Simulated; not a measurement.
# Electronic density of states of glassy 64SiO₂-18MgO-9Li₂O-9K₂O (mol %)

Glassy 64SiO₂-18MgO-9Li₂O-9K₂O (mol %). The cell has 155 atoms. It was melted and quenched with a classical force field, then relaxed with the functional used here. Calculated with the PBE functional (a plane-wave cutoff of 420 eV and the Γ point alone). The curves show what each element contributes.

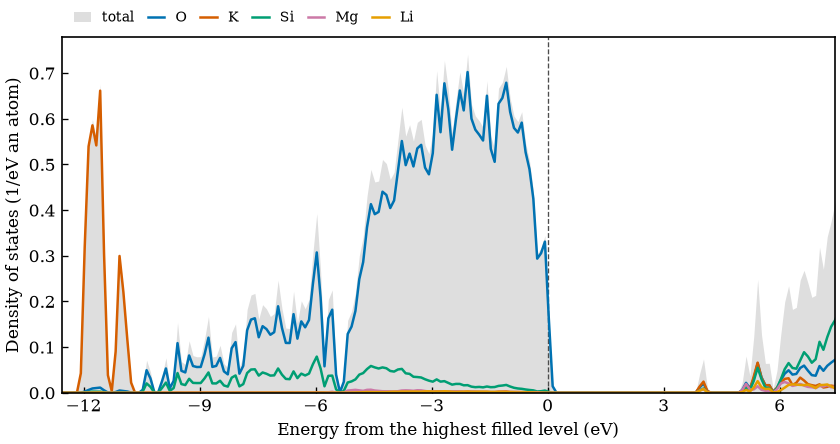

Filled and empty levels are 4.0 eV apart. Only the Γ point was run; other k-points may narrow this a little. The uppermost 1.5 eV of filled states are almost all O p. Above the gap the curves fall short of the total, since atomic orbitals describe the empty states only in part. The lone peak at 4.0 eV is a single level: the Γ point catches only the bottom of that band, and more k-points would fill the empty stretch above it. PBE as a rule gives too small a gap. Another cell of the same composition would give somewhat different levels, above all at the edges of the gap, where single levels can stand apart from the rest.

Cost of the run (SCF and DOS, PBE, K2Li2Mg2Si7O18, 155 atoms, k-mesh 1×1×1, cutoff 420 eV): 54 s of wall time on 4 threads of Intel Xeon Platinum 8488C (Sapphire Rapids), shared host.
